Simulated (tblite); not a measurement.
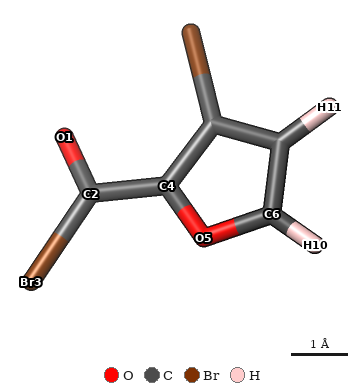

C$_{5}$H$_{2}$Br$_{2}$O$_{2}$, before the relaxation. The picture is a stick view, seen at a tilt.

Computed with GFN2-xTB geometry optimisation, gas phase in tblite 0.8.0.

```xyz
11

O     2.5958    0.2865    0.8004
C     1.9084   -0.6078    0.1872
Br    2.7175   -2.2487   -0.3765
C     0.5013   -0.2870   -0.0220
O    -0.3678   -1.0873   -0.6076
C    -1.5612   -0.5225   -0.6535
C    -1.4792    0.7184   -0.0432
C    -0.1553    0.8706    0.3755
Br    0.5883    2.3651    1.2823
H    -2.4735   -0.9300   -1.0756
H    -2.2689    1.4453    0.1071
```

Where does the relaxation end?

Answer. Br3 moves most after the best rigid fit: 0.35 Å. Largest moves by element: Br 0.35 Å, H 0.23 Å, O 0.22 Å, C 0.11 Å. Some distances before and after: O1–C2 1.284 → 1.187 Å, C2–Br3 1.914 → 1.965 Å, C8–Br9 1.900 → 1.861 Å, C4–O5 1.319 → 1.349 Å. Among the angles between lasting bonds that change: O1–C2–C4 115.6° → 128.7°, Br3–C2–C4 123.6° → 111.4°, O5–C6–H10 127.8° → 117.3°. Over 29 geometry steps the energy falls by 54.9 kJ/mol.

The structure at the end:

```xyz
11

O     2.7567    0.1467    0.7710
C     1.9221   -0.5129    0.2440
Br    2.3803   -2.2811   -0.4815
C     0.5360   -0.2062    0.0361
O    -0.2970   -1.0651   -0.5869
C    -1.5012   -0.5059   -0.6281
C    -1.5006    0.7277   -0.0387
C    -0.1750    0.9317    0.3978
Br    0.4932    2.4269    1.2815
H    -2.2884   -1.0649   -1.0963
H    -2.3208    1.4058    0.0752
```

The end point in the same view:

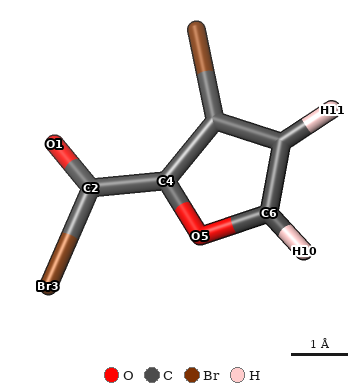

Run time: the GFN2-xTB geometry optimisation behind this (11 atoms in its input) took 0.18 s (wall time) on one thread of Arm Neoverse V2, with a peak memory of 0.18 GiB. The host was shared with other jobs.
